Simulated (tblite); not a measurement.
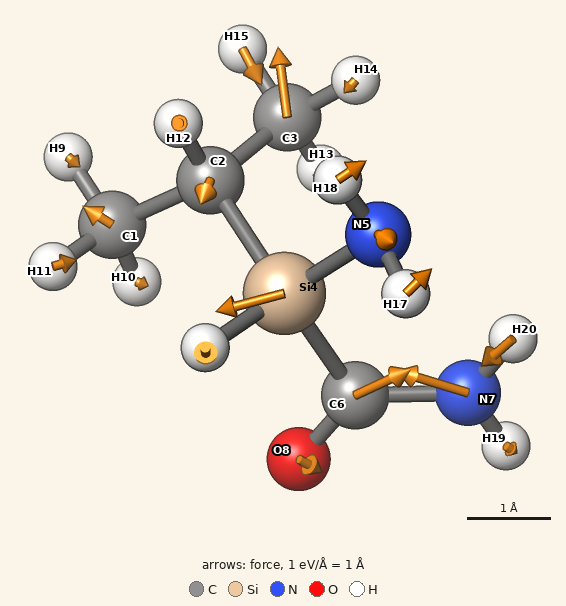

Starting geometry of C₄H₁₂N₂OSi with the computed forces as orange arrows. Style: ball-and-stick. Shown from a free direction.

Theory: GFN2-xTB geometry optimisation, gas phase in tblite 0.8.0. 

Question: Is this structure relaxed? If not, where do the atoms go?

Answer: It isn't relaxed: the largest force vector, on an N atom, is 0.97 eV/Å. The final displacements have little in common with the starting forces (cosine between the two patterns 0.25). The atom that moves furthest after the best rigid fit is an H atom (0.50 Å). By element the largest moves are H 0.50 Å, N 0.31 Å, O 0.27 Å, Si 0.19 Å, C 0.16 Å. Among the contacts that change: H–Si 1.502 → 1.468 Å, C–N 1.376 → 1.352 Å, C–H 1.111 → 1.090 Å, H–N 1.017 → 1.004 Å. Bond angles that change, for instance: N–Si–H 102.6° → 117.2°, Si–N–H 108.1° → 117.8°, N–Si–C 110.8° → 105.0°. The energy falls by 6.41 kcal/mol in 98 geometry steps.

Run time: the GFN2-xTB geometry optimisation behind this (20 atoms in its input) took 0.48 s on one thread of AMD EPYC 9B45, with a peak memory of 0.18 GiB. The host was shared with other jobs, which can slow a run.
